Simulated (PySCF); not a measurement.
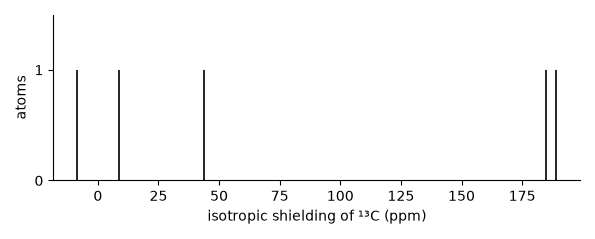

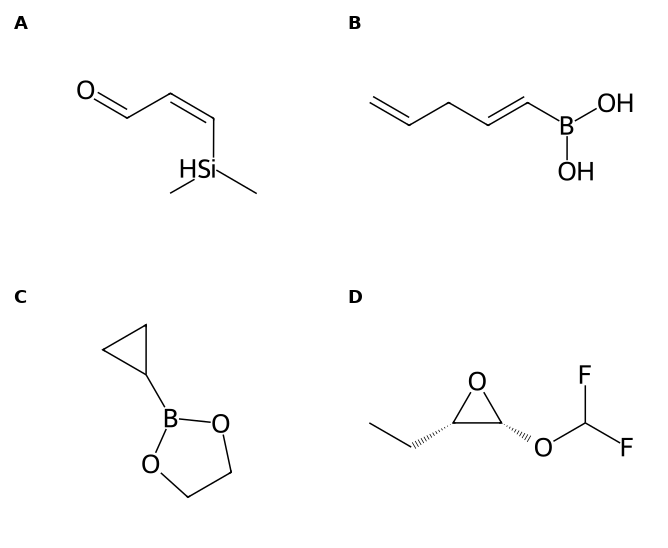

The sticks are computed shieldings of one of the molecules, for one fixed geometry (GFN2-xTB) with near-equal lines merged to their mean. Low shielding means a high chemical shift. Method: GIAO PBE0/pcSseg-1 NMR shielding, non-relativistic, gas phase (PySCF 2.14.0).

Match the spectrum to a structure.

A, `C[SiH](C)/C=C\C=O`. Its 5 C atoms give lines at −8.6, 8.9, 43.8, 184.7, 189.1 ppm.

The geometry is semi-empirical. Around B, Si such bond lengths and angles can be off by a tenth of an ångström or more and by several degrees, and values that hang on the shape move with them.

Run times: 4 timed runs behind this (PBE0/pcSseg-1 NMR shielding) needed 56 to 91 s of wall time each, on one thread of Intel Xeon at 2.5 GHz or Intel Xeon at 2.7 GHz. Shared hosts.
